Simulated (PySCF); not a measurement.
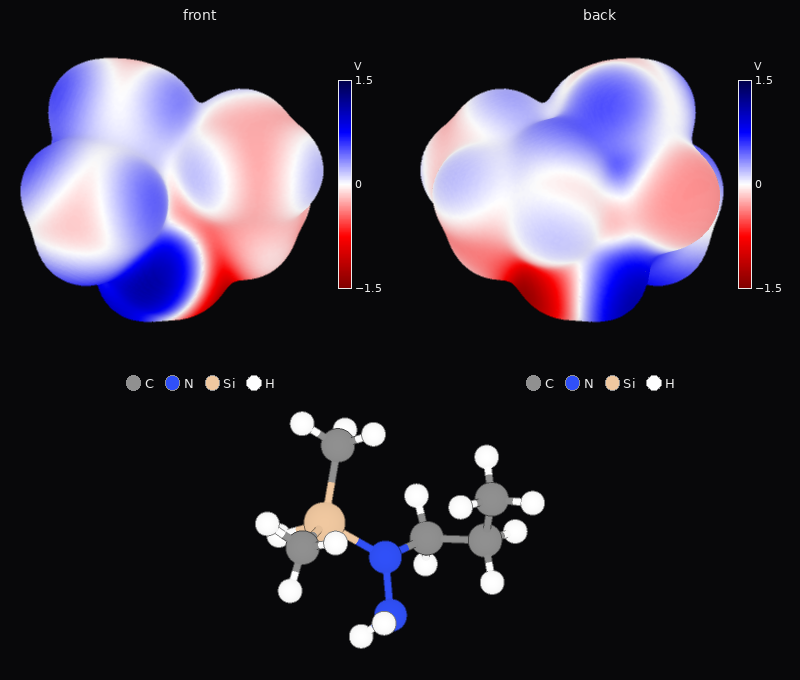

*C5H16N2Si (SMILES CCCN(N)[SiH](C)C). The molecular electrostatic potential painted on the density surface at 0.001 e/bohr³, seen from the front and from behind; the colour scale runs from red (negative) to blue (positive). The bare structure is drawn below in the same view.*

Geometry: GFN2-xTB.

Computed with PBE0/pcSseg-1, SCF density, gas phase, non-relativistic in PySCF 2.14.0.

```xyz
24

C     1.7768   -0.9142    1.5319
C     2.3189    0.1425    0.5796
C     1.2183    1.0926    0.1029
N     0.2489    0.4083   -0.7235
N     0.8262    0.0453   -1.9750
Si   -1.4659    0.4874   -0.5310
C    -1.8815    0.5653    1.3141
C    -2.1835   -1.0862   -1.3238
H     2.5607   -1.6120    1.8174
H     0.9755   -1.4681    1.0499
H     1.3827   -0.4494    2.4336
H     2.7523   -0.3387   -0.2978
H     3.0984    0.7256    1.0739
H     1.6716    1.9124   -0.4691
H     0.6929    1.5162    0.9575
H     0.4908   -0.8775   -2.2325
H     0.5349    0.6975   -2.7027
H    -2.0716    1.6547   -1.2179
H    -2.9507    0.4517    1.4590
H    -1.3860   -0.2180    1.8780
H    -1.5963    1.5186    1.7462
H    -1.7196   -1.9874   -0.9318
H    -2.0571   -1.0904   -2.4027
H    -3.2486   -1.1564   -1.1284
```

### Where is the surface potential most negative and most positive?

The most negative region (about −1.2 V, or −28 kcal/mol for a unit charge) lies over N5, the most positive (about +1.1 V, or +25 kcal/mol for a unit charge) over H16 and H17. N5 is a likely acceptor of a hydrogen bond.

### How polar is the molecule by this calculation?

Its dipole moment is 0.93 D.

The PBE0/pcSseg-1 NMR shielding run behind this (24 atoms in its input) took 57 s (wall time) on one thread of Arm Neoverse V1, with a peak memory of 1 GiB. The host was shared with other jobs.
